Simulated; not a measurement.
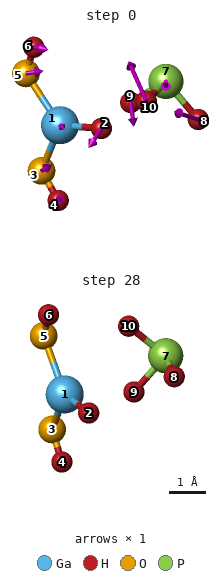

The structure of GaPH₆O₂ before (top) and after (bottom) a relaxation, at one scale. The purple arrows give the displacements, at their true length.

A ball-and-stick model, seen at a tilt.

The run was meant to prepare an end point of a later path (reaction) calculation, from a guessed geometry; whether the relaxed structure still is that end point isn't judged here.

All numbers below come from an electronic-structure code, RKS CAM-B3LYP-D4/def2-SVP.

Input
```yaml
crystal:
  periodic: [false, false, false]
  atoms:
    - { symbol: Ga, position_ang: [0.017958, -0.409296, -0.083579] }
    - { symbol: H, position_ang: [0.018965, -0.481332, 1.478184] }
    - { symbol: O, position_ang: [1.451374, -0.431771, -1.125379] }
    - { symbol: H, position_ang: [2.299416, -0.520184, -0.6786] }
    - { symbol: O, position_ang: [-1.462429, -0.25524, -1.041474] }
    - { symbol: H, position_ang: [-2.283896, -0.250839, -0.53901] }
    - { symbol: P, position_ang: [-0.088537, 2.760616, 1.377735] }
    - { symbol: H, position_ang: [1.154659, 3.021426, 2.02155] }
    - { symbol: H, position_ang: [0.518822, 2.53173, 0.107332] }
    - { symbol: H, position_ang: [-0.069732, 1.376991, 1.717543] }
basis:
  gaussian: { orbitals: def2-SVP }
hamiltonian:
  xc: cam_b3lyp
  dispersion: d4
relax:
  f_tol: 0.03
  max_steps: 50
```

Command:
```bash
dft run input.yaml --threads 4 --pin off --max-ram 5120MiB --backend cpu --events-out ev --progress --plain --runs-dir out
```

> Summarise the run.

The atom that moves furthest after the best rigid fit is H10 (1.68 Å). Largest moves by element: H 1.68 Å, O 0.53 Å, P 0.51 Å, Ga 0.22 Å. Some distances before and after: Ga1–P7 3.492 → 3.581 Å, Ga1–H2 1.563 → 1.552 Å. Over 26 accepted moves (28 points after the start) the energy falls by 26.0 kJ/mol. The largest force component goes from 0.44 to 0.005 eV/Å. The line search rejected the trial steps at points 16, 23 of the run, counted from 0. The forces were under the threshold at step 10 (counted from 0), but the run went on from there.

Time and hardware: the CAM-B3LYP-D4/def2-SVP relaxation behind this (10 atoms in its input) took 47 s on 4 threads of Arm Neoverse V2, with a peak memory of 0.31 GiB. The host was shared, and the program was a development build.
